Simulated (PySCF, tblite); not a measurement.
# 1-Fluoropropane (C₃H₇F): isotopologues and vibrational averages

Aim: rotational constants, zero-point energies and shieldings of isotopologues of 1-Fluoropropane (C₃H₇F) (`CCCF`).

Computed with tblite 0.8.0 (tight binding) and PySCF 2.14.0 (DFT, with response routines of our own); each step states its level. Atoms count from 0 throughout.

### 1 The starting structure

11 atoms, charge 0, multiplicity 1; geometry from: force field or distance geometry start.

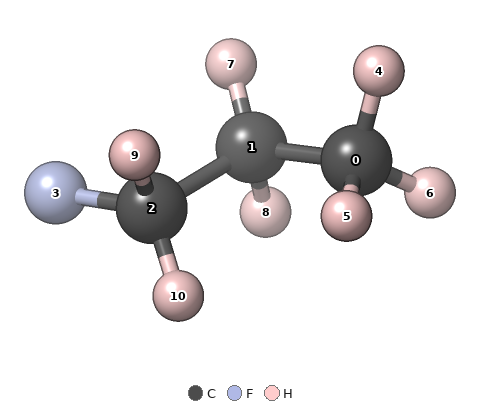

The starting geometry (carbon dark grey, fluorine light blue, hydrogen pink), atoms numbered.

### 2 GFN2-xTB relaxation, lowest of a short conformer search

Job settings and geometry (Å):

```
{"job": {"xc": "GFN2-xTB", "basis": "xTB", "kind": "relax"}, "charge": 0, "multiplicity": 1}
C     -1.172000    -0.377400     0.157200
C     -0.058600     0.612100     0.180200
C      1.195900    -0.148800    -0.369800
F      2.203600     0.812600    -0.343200
H     -1.890400     0.017900    -0.599400
H     -0.886500    -1.395500    -0.085100
H     -1.708300    -0.385100     1.130300
H     -0.222300     1.576000    -0.242200
H      0.218000     0.710700     1.305000
H      1.006600    -0.355100    -1.452300
H      1.335800    -1.056600     0.215400
```

Run with:

```console
> OMP_NUM_THREADS=1 python ens_run.py task.json out
```

The driver reads the study from task.json and runs its stages one after another.

Output:

```text
step      E/eV     max force
  0    -400.06069    4.314
  1    -400.38753    1.181
  2    -400.45020    0.948
  3    -400.53363    0.501
  4    -400.54892    0.368
  5    -400.56580    0.383
  6    -400.57464    0.263
  7    -400.57929    0.174
  8    -400.58194    0.132
  9    -400.58387    0.117
 10    -400.58505    0.087
 11    -400.58596    0.082
 12    -400.58703    0.097
 13    -400.58845    0.138
 14    -400.58978    0.122
 15    -400.59069    0.094
 16    -400.59143    0.091
 17    -400.59234    0.115
 18    -400.59359    0.157
 19    -400.59527    0.142
 20    -400.59757    0.156
 21    -400.60098    0.192
 22    -400.60548    0.241
 23    -400.61006    0.292
 24    -400.61601    0.227
 25    -400.62113    0.224
 26    -400.62365    0.414
 27    -400.62853    0.226
 28    -400.63267    0.252
 29    -400.63747    0.262
 30    -400.64238    0.335
 31    -400.64897    0.248
 32    -400.65303    0.247
 33    -400.65641    0.285
 34    -400.65937    0.171
 35    -400.66318    0.144
 36    -400.66799    0.171
 37    -400.67162    0.128
 38    -400.67391    0.088
 39    -400.67493    0.085
 40    -400.67551    0.082
 41    -400.67612    0.058
 42    -400.67668    0.065
 43    -400.67705    0.040
 44    -400.67722    0.031
 45    -400.67733    0.025
 46    -400.67747    0.023
 47    -400.67757    0.018
 48    -400.67762    0.021
 49    -400.67767    0.023
 50    -400.67774    0.024
 51    -400.67784    0.022
 52    -400.67796    0.029
 53    -400.67806    0.028
 54    -400.67815    0.026
 55    -400.67824    0.025
 56    -400.67835    0.025
 57    -400.67844    0.026
 58    -400.67855    0.035
 59    -400.67871    0.045
 60    -400.67896    0.045
 61    -400.67924    0.034
 62    -400.67942    0.036
 63    -400.67952    0.031
 64    -400.67959    0.022
 65    -400.67964    0.016
 66    -400.67968    0.014
 67    -400.67971    0.013
 68    -400.67972    0.012
 69    -400.67974    0.009
 70    -400.67974    0.008
 71    -400.67975    0.004
 72    -400.67975    0.003
```

Relaxing gained 0.619 eV and moved the atoms by 0.38 Å on average (rms).

### 3 Tight optimisation and Hessian

Job settings and geometry (Å):

```
{"job": {"xc": "B3LYP", "basis": "pcSseg-1", "grid": 2, "temperatures": [350, 700], "kind": "geom"}, "charge": 0, "multiplicity": 1}
C     -1.234072    -0.376725     0.193544
C      0.000236     0.502619     0.341065
C      1.159806    -0.044426    -0.478151
F      2.268024     0.757177    -0.337004
H     -1.549202    -0.424290    -0.846456
H     -1.026872    -1.388301     0.535412
H     -2.054069     0.023880     0.783424
H     -0.219272     1.518108     0.005880
H      0.302168     0.553563     1.388975
H      0.922903    -0.065499    -1.547228
H      1.452048    -1.045423    -0.143316
```

Output:

```text
step   0  E = -5941.8190927 eV  max force = 0.71265
step   1  E = -5941.8449983 eV  max force = 0.09235
step   2  E = -5941.8453802 eV  max force = 0.01016
step   3  E = -5941.8453852 eV  max force = 0.00210
step   4  E = -5941.8453856 eV  max force = 0.00102
step   5  E = -5941.8453856 eV  max force = 0.00102
step   6  E = -5941.8453856 eV  max force = 0.00072
harmonic wavenumbers (cm-1): 123.4 234.3 266.6 448.7 774.7 899.3 900.1 1029.8 1054.7 1134.8 1188.2 1265.6 1315.1 1329.4 1411.6 1426.6 1489.9 1494.2 1501.8 1513.1 3014.8 3018.7 3028.4 3050.0 3069.8 3088.5 3096.9
```

Wall time 9.7 min (1 thread of Arm Neoverse N1, shared host); peak memory 0.6 GiB.

### 4 Displacements along the modes, parent

Job settings and geometry (Å):

```
{"job": {"xc": "B3LYP", "basis": "pcSseg-1", "grid": 2, "temperatures": [350, 700], "kind": "vib", "mass_numbers": [12, 12, 12, 19, 1, 1, 1, 1, 1, 1, 1]}, "charge": 0, "multiplicity": 1}
C     -1.244538    -0.377733     0.195601
C      0.007956     0.490842     0.331524
C      1.174089    -0.040091    -0.479166
F      2.284556     0.795323    -0.324428
H     -1.587778    -0.431576    -0.844981
H     -1.064362    -1.403693     0.539732
H     -2.068131     0.028213     0.791786
H     -0.202328     1.516804     0.004482
H      0.316117     0.554155     1.382635
H      0.936473    -0.076449    -1.550406
H      1.469643    -1.045113    -0.150633
```

Output:

```text
mode    cm-1    km/mol   phi_rrr   E(+)/cm-1  E(-)/cm-1
  1    123.38     3.43      19.5      26.54      22.20
  2    234.32     0.01      10.8      59.96      59.66
  3    266.65     3.65      11.3      48.57      48.32
  4    448.68     6.63     -46.4      79.09      82.52
  5    774.66     2.40       0.0     141.01     140.97
  6    899.28     6.56      59.9     164.86     159.94
  7    900.12     5.00      47.6     164.09     161.06
  8   1029.77    37.23      73.4     188.24     183.02
  9   1054.69    79.56     177.3     196.32     183.79
 10   1134.82     1.38     -92.3     201.10     207.60
 11   1188.21     1.35      -0.1     214.55     213.61
 12   1265.64     0.66      -0.9     227.80     228.23
 13   1315.11     0.03      -0.5     237.35     236.51
 14   1329.45     1.84       8.5     240.03     239.21
 15   1411.56     3.18     119.7     258.71     250.18
 16   1426.57    13.62     -13.5     256.78     257.45
 17   1489.89     1.75      58.8     270.31     266.14
 18   1494.15    10.50       1.8     268.89     269.13
 19   1501.84     6.10      23.3     271.29     269.48
 20   1513.11     3.60     -67.6     269.93     274.99
 21   3014.79    12.29    -499.4     526.07     561.87
 22   3018.70    24.85     777.3     572.26     516.34
 23   3028.41    48.06    1000.7     583.08     511.11
 24   3049.96     4.84      -2.2     550.27     550.38
 25   3069.76     6.05      -3.0     553.30     554.13
 26   3088.53    77.46       2.9     557.14     557.06
 27   3096.87    23.10    1301.3     607.94     514.67
```

Run time: 11 min. Hardware: 1 thread of Arm Neoverse N1, shared host; peak memory 0.57 GiB.

### 5 Displacements along the modes, 13C at atom 1

Changed since step 4:

```diff
@@ -1,2 +1,2 @@
-{"job": {"xc": "B3LYP", "basis": "pcSseg-1", "grid": 2, "temperatures": [350, 700], "kind": "vib", "mass_numbers": [12, 12, 12, 19, 1, 1, 1, 1, 1, 1, 1]}, "charge": 0, "multiplicity": 1}
+{"job": {"xc": "B3LYP", "basis": "pcSseg-1", "grid": 2, "temperatures": [350, 700], "kind": "vib", "mass_numbers": [12, 13, 12, 19, 1, 1, 1, 1, 1, 1, 1]}, "charge": 0, "multiplicity": 1}
 C     -1.244538    -0.377733     0.195601
```

Output:

```text
mode    cm-1    km/mol   phi_rrr   E(+)/cm-1  E(-)/cm-1
  1    122.66     3.41      19.7      26.39      22.03
  2    233.69     0.02      10.8      60.12      59.80
  3    264.27     3.55      11.3      48.13      47.89
  4    446.95     6.60     -46.2      78.79      82.20
  5    773.03     2.43      -0.0     140.73     140.71
  6    895.31     9.68      92.5     165.10     158.15
  7    899.80     2.05      -7.1     162.70     162.54
  8   1016.08    16.34     168.8     189.21     177.16
  9   1051.43    99.98     245.8     198.36     180.89
 10   1123.27     1.82     -84.5     199.32     205.25
 11   1180.98     1.22       0.0     213.23     212.28
 12   1262.49     0.77      -1.3     227.30     227.67
 13   1314.07     0.03      -0.7     237.17     236.33
 14   1318.63     1.40       7.8     238.13     237.31
 15   1410.97     1.53     118.3     258.57     250.09
 16   1421.44    15.85     -15.1     255.85     256.63
 17   1488.49     0.91     -58.4     265.90     270.06
 18   1493.85    10.45       1.7     268.84     269.08
 19   1498.71     7.69      -1.6     269.81     269.80
 20   1512.43     2.60     -83.8     269.23     275.48
 21   3014.45     9.77    -716.0     518.25     569.64
 22   3017.40     7.63     825.3     573.89     514.49
 23   3023.84    68.08     319.9     556.90     533.86
 24   3043.31     0.57     -12.5     548.92     549.83
 25   3068.40    13.80      -7.0     553.12     554.22
 26   3085.16    73.94       2.5     556.75     556.77
 27   3096.81    22.85    1304.5     608.06     514.55
```

It took 11 min on 1 thread of Arm Neoverse N1, shared host; peak memory 0.57 GiB.

### 6 Vibrational averages by isotopologue

Job settings and geometry (Å):

```
{"job": {"xc": "B3LYP", "basis": "pcSseg-1", "grid": 2, "temperatures": [350, 700], "kind": "iso"}, "charge": 0, "multiplicity": 1}
C     -1.244538    -0.377733     0.195601
C      0.007956     0.490842     0.331524
C      1.174089    -0.040091    -0.479166
F      2.284556     0.795323    -0.324428
H     -1.587778    -0.431576    -0.844981
H     -1.064362    -1.403693     0.539732
H     -2.068131     0.028213     0.791786
H     -0.202328     1.516804     0.004482
H      0.316117     0.554155     1.382635
H      0.936473    -0.076449    -1.550406
H      1.469643    -1.045113    -0.150633
```

Output:

```text
parent
  Be/MHz 27273.838 3708.171 3477.452
  B0/MHz 26894.166 3678.672 3449.081
  ZPE/cm-1 21084.5
  <sigma>(0 K)/ppm 165.470 146.036 84.115 387.027 30.125 30.117 29.644 29.049 29.050 26.476 26.475
13C at atom 1
  Be/MHz 26899.225 3697.738 3462.144
  B0/MHz 26528.601 3668.599 3434.137
  ZPE/cm-1 21039.0
  <sigma>(0 K)/ppm 165.480 146.050 84.121 387.054 30.126 30.117 29.645 29.051 29.052 26.476 26.476
```

Rotational constants (MHz) at equilibrium and in the ground state:

```csv
isotopologue,Be,B0,zero-point change (cm⁻¹)
parent,"27273.8, 3708.2, 3477.5","26894.2, 3678.7, 3449.1",0.0
13C at atom 1,"26899.2, 3697.7, 3462.1","26528.6, 3668.6, 3434.1",-45.5
```

Shieldings of the first species (ppm): at equilibrium, the vibrational parts at 0 K, and the averages:

```csv
atom,equilibrium,anharmonic,harmonic,0 K,350 K,700 K
C0,170.30,-0.05,-4.78,165.47,165.11,164.65
C1,151.60,-1.67,-3.90,146.04,146.19,146.14
C2,89.02,-1.55,-3.35,84.11,84.01,83.51
F3,400.93,-2.43,-11.48,387.03,384.04,378.42
H4,30.84,0.01,-0.72,30.13,30.10,30.04
H5,30.84,-0.01,-0.72,30.12,30.08,29.99
H6,30.34,0.03,-0.73,29.64,29.65,29.62
H7,29.81,-0.22,-0.55,29.05,29.02,28.91
H8,29.81,-0.21,-0.55,29.05,29.03,28.94
H9,27.10,-0.19,-0.44,26.48,26.46,26.39
H10,27.10,-0.18,-0.44,26.48,26.48,26.43
```

Isotope effects on the shieldings at 0 K (ppb; positive means more shielded):

```csv
atom,13C at atom 1
C0,9
C1,14
C2,6
F3,26
H4,0
H5,0
H6,1
H7,2
H8,2
H9,0
H10,0
```

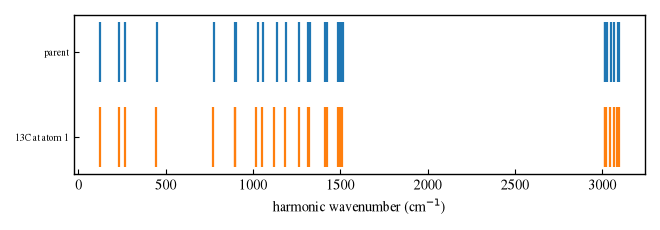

Harmonic wavenumbers of each isotopologue.

### 7 Tight optimisation and Hessian, xc PBE; basis 6-31G*

Job settings and geometry (Å):

```
{"job": {"xc": "PBE", "basis": "6-31G*", "grid": 2, "temperatures": [350, 700], "j": false, "kind": "geom"}, "charge": 0, "multiplicity": 1}
C     -1.234072    -0.376725     0.193544
C      0.000236     0.502619     0.341065
C      1.159806    -0.044426    -0.478151
F      2.268024     0.757177    -0.337004
H     -1.549202    -0.424290    -0.846456
H     -1.026872    -1.388301     0.535412
H     -2.054069     0.023880     0.783424
H     -0.219272     1.518108     0.005880
H      0.302168     0.553563     1.388975
H      0.922903    -0.065499    -1.547228
H      1.452048    -1.045423    -0.143316
```

Output:

```text
step   0  E = -5934.5388135 eV  max force = 0.78877
step   1  E = -5934.5910279 eV  max force = 0.11838
step   2  E = -5934.5916039 eV  max force = 0.01025
step   3  E = -5934.5916110 eV  max force = 0.00569
step   4  E = -5934.5916135 eV  max force = 0.00110
step   5  E = -5934.5916135 eV  max force = 0.00110
step   6  E = -5934.5916135 eV  max force = 0.00064
harmonic wavenumbers (cm-1): 129.1 227.7 254.1 439.4 753.2 877.4 886.0 1033.8 1058.7 1118.5 1167.1 1239.8 1290.0 1303.0 1390.8 1406.3 1475.3 1484.1 1489.1 1504.4 2948.3 2982.6 2987.2 2989.1 3028.5 3055.1 3067.7
```

Wall time 7.5 min (1 thread of Arm Neoverse N1, shared host); peak memory 0.46 GiB.

### 8 Displacements along the modes, xc PBE; basis 6-31G*; parent

Job settings and geometry (Å):

```
{"job": {"xc": "PBE", "basis": "6-31G*", "grid": 2, "temperatures": [350, 700], "j": false, "kind": "vib", "mass_numbers": [12, 12, 12, 19, 1, 1, 1, 1, 1, 1, 1]}, "charge": 0, "multiplicity": 1}
C     -1.241910    -0.377971     0.194694
C      0.008720     0.497609     0.335549
C      1.179420    -0.036240    -0.478697
F      2.292007     0.794413    -0.326332
H     -1.580314    -0.432628    -0.855486
H     -1.052876    -1.410686     0.538354
H     -2.076410     0.024085     0.792467
H     -0.204882     1.530531     0.005188
H      0.318126     0.560398     1.394828
H      0.922534    -0.081751    -1.555859
H      1.457282    -1.057078    -0.148559
```

Output:

```text
mode    cm-1    km/mol   phi_rrr   E(+)/cm-1  E(-)/cm-1
  1    129.11     2.25     -15.9      23.21      27.13
  2    227.70     0.00     -10.5      58.90      59.45
  3    254.14     2.49     -13.3      45.88      46.60
  4    439.35     5.41      45.5      80.79      77.47
  5    753.17     2.62      -0.4     137.23     137.22
  6    877.42     2.11       0.5     158.90     158.31
  7    885.99     9.51     -85.1     156.93     163.14
  8   1033.82     6.63    -206.2     179.00     193.79
  9   1058.72    87.84    -277.9     181.04     200.94
 10   1118.51     2.28      95.6     204.80     197.97
 11   1167.10     0.81      -0.1     209.72     210.85
 12   1239.85     0.09      -0.9     223.52     223.19
 13   1290.02     0.35      -1.7     231.99     232.83
 14   1302.96     2.12      -7.4     234.51     235.17
 15   1390.82     0.69    -130.1     246.00     255.36
 16   1406.33    20.18      24.1     254.23     252.62
 17   1475.32     0.49      70.0     268.16     263.12
 18   1484.07     8.11       4.4     267.54     266.89
 19   1489.09     4.57     -17.5     267.48     268.67
 20   1504.45     2.33      55.2     272.89     268.83
 21   2948.31    41.95   -1332.9     485.66     581.41
 22   2982.57    12.43     969.9     573.31     503.53
 23   2987.25    33.25      -0.0     540.34     540.56
 24   2989.10    42.88    1041.3     577.63     502.79
 25   3028.48    11.18       9.7     547.35     546.22
 26   3055.06    60.24       3.3     551.85     551.87
 27   3067.74    25.45   -1276.3     510.47     602.00
```

Run time: 7.7 min. Hardware: 1 thread of Arm Neoverse N1, shared host; peak memory 0.4 GiB.

### 9 Displacements along the modes, xc PBE; basis 6-31G*; 13C at atom 1

Changed since step 8:

```diff
@@ -1,2 +1,2 @@
-{"job": {"xc": "PBE", "basis": "6-31G*", "grid": 2, "temperatures": [350, 700], "j": false, "kind": "vib", "mass_numbers": [12, 12, 12, 19, 1, 1, 1, 1, 1, 1, 1]}, "charge": 0, "multiplicity": 1}
+{"job": {"xc": "PBE", "basis": "6-31G*", "grid": 2, "temperatures": [350, 700], "j": false, "kind": "vib", "mass_numbers": [12, 13, 12, 19, 1, 1, 1, 1, 1, 1, 1]}, "charge": 0, "multiplicity": 1}
 C     -1.241910    -0.377971     0.194694
```

Output:

```text
mode    cm-1    km/mol   phi_rrr   E(+)/cm-1  E(-)/cm-1
  1    128.35     2.24      16.1      26.96      23.04
  2    227.11     0.00      10.5      59.63      59.05
  3    251.88     2.42      13.2      46.19      45.47
  4    437.62     5.38     -45.3      77.17      80.46
  5    751.64     2.65       0.4     136.95     136.98
  6    877.40     2.12       1.7     158.94     158.26
  7    882.16     9.65      88.9     162.53     156.07
  8   1017.95     3.01     224.3     191.60     175.52
  9   1057.73    90.06     289.9     201.23     180.46
 10   1107.04     3.53     -87.5     196.21     202.45
 11   1160.35     0.77       0.1     209.62     208.47
 12   1236.36     0.12       0.8     222.64     222.89
 13   1288.82     0.43       0.3     232.63     231.90
 14   1291.27     1.41       7.4     233.21     232.39
 15   1389.55     0.38    -113.4     246.32     254.49
 16   1402.64    21.28     -24.1     251.95     253.57
 17   1472.91     0.36     -74.7     262.53     267.91
 18   1483.78     8.05      -9.3     266.66     267.67
 19   1487.53     4.92      40.7     269.23     266.36
 20   1503.40     1.89     -69.6     268.13     273.23
 21   2948.24    40.81    1327.0     581.17     485.83
 22   2980.67     5.99     911.8     570.66     505.06
 23   2985.02    50.49     185.3     545.02     531.69
 24   2986.10    27.89       3.0     540.17     539.76
 25   3020.62    23.33     -12.1     544.86     546.13
 26   3052.98    53.63      -3.4     551.96     551.89
 27   3067.68    25.22    1278.8     602.09     510.39
```

Wall time 7.7 min (1 thread of Arm Neoverse N1, shared host); peak memory 0.46 GiB.

### 10 Vibrational averages by isotopologue, second settings

Job settings and geometry (Å):

```
{"job": {"xc": "PBE", "basis": "6-31G*", "grid": 2, "temperatures": [350, 700], "j": false, "kind": "iso"}, "charge": 0, "multiplicity": 1}
C     -1.241910    -0.377971     0.194694
C      0.008720     0.497609     0.335549
C      1.179420    -0.036240    -0.478697
F      2.292007     0.794413    -0.326332
H     -1.580314    -0.432628    -0.855486
H     -1.052876    -1.410686     0.538354
H     -2.076410     0.024085     0.792467
H     -0.204882     1.530531     0.005188
H      0.318126     0.560398     1.394828
H      0.922534    -0.081751    -1.555859
H      1.457282    -1.057078    -0.148559
```

Output:

```text
parent
  Be/MHz 26950.009 3697.265 3465.625
  B0/MHz 26583.472 3667.46 3437.035
  ZPE/cm-1 20793.2
  <sigma>(0 K)/ppm 174.824 157.306 100.618 381.229 30.409 30.401 30.035 29.240 29.238 26.711 26.704
13C at atom 1
  Be/MHz 26575.155 3686.81 3450.195
  B0/MHz 26218.152 3657.367 3421.978
  ZPE/cm-1 20748.4
  <sigma>(0 K)/ppm 174.834 157.318 100.627 381.257 30.410 30.402 30.036 29.242 29.240 26.712 26.704
```

Wall time 23 min (1 thread of Arm Neoverse N1, shared host); peak memory 0.6 GiB. This counts the runs that the step sums up.

Rotational constants (MHz) at equilibrium and in the ground state:

```csv
isotopologue,Be,B0,zero-point change (cm⁻¹)
parent,"26950.0, 3697.3, 3465.6","26583.5, 3667.5, 3437.0",0.0
13C at atom 1,"26575.2, 3686.8, 3450.2","26218.2, 3657.4, 3422.0",-44.8
```

Shieldings of the first species (ppm): at equilibrium, the vibrational parts at 0 K, and the averages:

```csv
atom,equilibrium,anharmonic,harmonic,0 K,350 K,700 K
C0,179.50,-0.12,-4.56,174.82,174.47,173.98
C1,162.56,-1.66,-3.59,157.31,157.36,157.16
C2,104.97,-1.52,-2.83,100.62,100.53,100.11
F3,396.29,-2.80,-12.26,381.23,378.25,372.46
H4,31.12,0.00,-0.70,30.41,30.38,30.31
H5,31.12,-0.01,-0.70,30.40,30.36,30.27
H6,30.73,0.02,-0.71,30.04,30.04,30.00
H7,29.98,-0.22,-0.52,29.24,29.21,29.13
H8,29.97,-0.22,-0.52,29.24,29.22,29.14
H9,27.31,-0.19,-0.41,26.71,26.69,26.63
H10,27.31,-0.19,-0.41,26.70,26.70,26.64
```

Isotope effects on the shieldings at 0 K (ppb; positive means more shielded):

```csv
atom,13C at atom 1
C0,10
C1,12
C2,8
F3,28
H4,1
H5,1
H6,1
H7,2
H8,2
H9,1
H10,1
```

### 11 What came out

```
                  quantity                        value
               point group                           Cs
   B0 of the first species  26894.2, 3678.7, 3449.1 MHz
         zero-point energy                   21084 cm⁻¹
zero-point change of σ(F3)                   -13.91 ppm
```

What this shows: Zero-point motion changes the shielding of F3 most, by -13.91 ppm. The largest secondary isotope effect is 26 ppb on F3, 2 bonds from the change (13C at atom 1). The job flags a low mode; perturbation theory is less sure for low modes. Internal rotors are held in one well.
